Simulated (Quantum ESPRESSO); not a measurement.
# Ti₂CO₂, Zr₂CO₂ and Hf₂CO₂ side by side

Ti₂CO₂, Zr₂CO₂ and Hf₂CO₂ in single layers of one structure, each from a PBE calculation by Quantum ESPRESSO. They differ in one element alone, Ti, Zr and Hf, which stand in one column of the periodic table. Each panel has its zero at its own valence-band top.

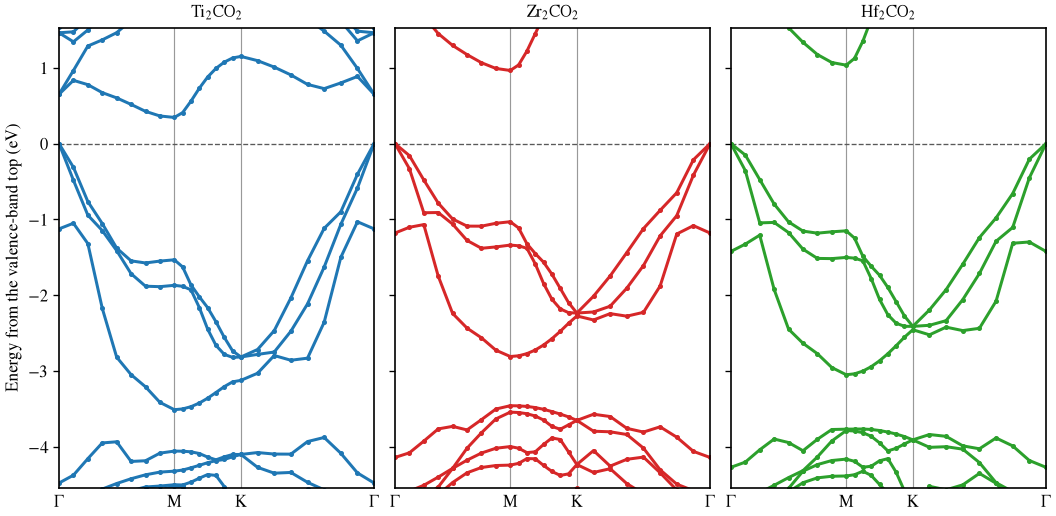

| compound | a (Å) | gap on the path (eV) | kind | valence top | conduction bottom |
| --- | --- | --- | --- | --- | --- |
| Ti₂CO₂ | 3.03 | 0.34 | indirect | Γ | M |
| Zr₂CO₂ | 3.31 | 0.96 | indirect | Γ | M |
| Hf₂CO₂ | 3.27 | 1.03 | indirect | Γ | M |

From Ti₂CO₂ to Hf₂CO₂ the gap rises at each step, from 0.34 to 1.03 eV. All three gaps are indirect on this path. Spin–orbit coupling is left out, which matters most for the heaviest of them.

Measured cost of this study's runs, whether or not they are used above (Quantum ESPRESSO's pw.x, PBE, 5 atoms), on shared hosts:

| run | formula | k-mesh | cutoff | hardware | wall time |
| --- | --- | --- | --- | --- | --- |
| SCF | Ti2CO2 | 12×12×1 | 76 Ry | 4 MPI ranks of Arm Neoverse V1 | 41 s |
| bands at fixed density | Ti2CO2 | – | 76 Ry | 4 MPI ranks of Arm Neoverse V1 | 9.1 s |
| SCF | Zr2CO2 | 12×12×1 | 74 Ry | 4 MPI ranks of Arm Neoverse V2 | 31 s |
| bands at fixed density | Zr2CO2 | – | 74 Ry | 4 MPI ranks of Arm Neoverse V2 | 9.2 s |
| SCF | Hf2CO2 | 12×12×1 | 74 Ry | 8 MPI ranks of Intel Xeon 6975P-C (Granite Rapids) | 22 s |
| bands at fixed density | Hf2CO2 | – | 74 Ry | 8 MPI ranks of Intel Xeon 6975P-C (Granite Rapids) | 8.1 s |

Each time is that of one step. Some steps read the files of earlier runs, which need not all be listed here.

[This study's Quantum ESPRESSO runs used version 7.5.]
